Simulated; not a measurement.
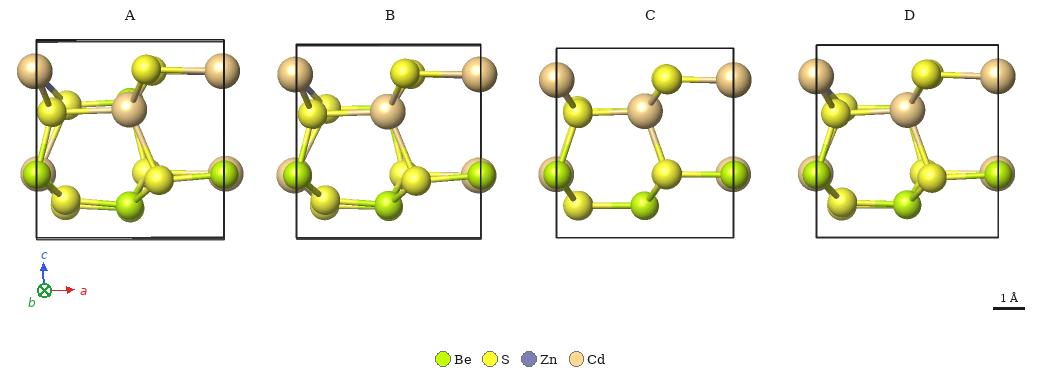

4 geometries from one relaxation of solid Be4ZnCd3S8 (a generated structure, set up in P1) (coarse preliminary run), in shuffled order. Style: ball-and-stick. Shown: the cell of the calculation, reduced to other axes, along the b axis. Lengths and directions refer to the drawn axes.

Case: elements placed on the wurtzite lattice with unlike neighbours.

All numbers below come from DFT PBEsol, scalar-relativistic, plane waves, PAW. (plane-wave cutoff 420 eV; k-point mesh 2 × 2 × 2; occupations gaussian; smearing width 0.1 eV; mesh shifted by (0.5, 0.5, 0.5); no spin polarisation; cell and atoms relaxed; force threshold 0.04 eV/Å; at most 50 steps)

### Order the frames from highest to lowest energy.

C, D, A, B. They are steps 0, 1, 2, 6, at +5.485 eV per cell of the calculation, +0.634 eV per cell of the calculation, +0.436 eV per cell of the calculation relative to the last. After 5 accepted moves (6 points after the start) the energy has fallen by 5.485 eV per cell of the calculation. The largest force component goes from 4.4 to 0.015 eV/Å. Pressure: 16.57 GPa at the start and 0.01 GPa at the end. The SCF was repeated once at an unchanged geometry on a basis and grid sized afresh for the cell, which shifted the energy by 4.2 meV per cell of the calculation at most. An S atom moves most relative to the cell: 0.34 Å along [3 −1 2]. Largest moves by element: S 0.34 Å, Cd 0.13 Å, Zn 0.11 Å, Be 0.09 Å. The volume changes by +9.2 %, with a 5.880 → 6.122 Å (+4.1 %), b 7.259 → 7.485 Å (+3.1 %), c 7.259 → 7.449 Å (+2.6 %), α 120.0° → 120.9°. Near-neighbour distances that change, for instance: Cd–S 2.185 → 2.485 Å, Cd–S 2.200 → 2.479 Å, Cd–S 2.215 → 2.490 Å, Cd–S 2.206 → 2.450 Å. Among the angles between lasting bonds that change: S–Cd–S 109.9° → 93.3°, Cd–S–Cd 108.9° → 94.0°, Be–S–Be 108.5° → 122.0°. The space group stays P1 (No. 1). Cost: 22 s on 4 threads of Arm Neoverse V2, with other jobs on the host, peak memory 0.77 GiB.
